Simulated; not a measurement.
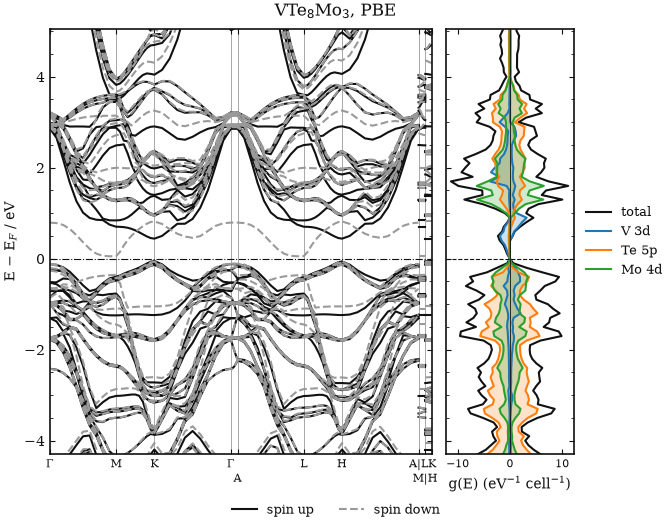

Band structure and density of states. Energies are counted from the Fermi level. The partial curves are projected on Löwdin-orthogonalised atomic shells. Spin-down states are drawn negative.

The material is VTe$_{8}$Mo$_{3}$, space group P-6m2 (No. 187), 12 atoms in the cell.

DFT PBE, scalar-relativistic, plane waves, PAW, spin-polarised, 12×12×2 k mesh, 420 eV cutoff.

Q: Is there a gap? Give its size, its kind and where the band edges lie.

A: The bands leave a gap. The gap along this path is 0.10 eV and indirect, from the valence-band top at K to the conduction-band bottom between Γ and M; the smallest direct gap is 0.41 eV, at M. The top filled level has spin up and the bottom empty one spin down. It is not wide against the smearing used.

Q: What do the unequal spin channels mean for the moment?

A: The two spin channels differ: the cell has a net moment of 1.0 μB, with spin up in the majority.

Q: Where is the centre of the V 3d band?

A: Over the range shown, the centre of the V 3d weight lies 0.5 eV above the Fermi level, and about 40 % of the shell is filled.

The structure is an invented one, so it need not be a known or stable phase. Spin-orbit coupling is left out, which matters for Te.

Run time: the run behind this (12 atoms in its input, 3 SCF iterations) needed 9.5 min of wall time on 4 threads of Arm Neoverse V1, with a peak memory of 3.7 GiB. Launch command: `dft run input.yaml --threads 4 --pin off --max-ram 8192MiB --backend cpu --events-out ev --progress --plain --runs-dir out`. The host was shared with other jobs. The program was a development build.
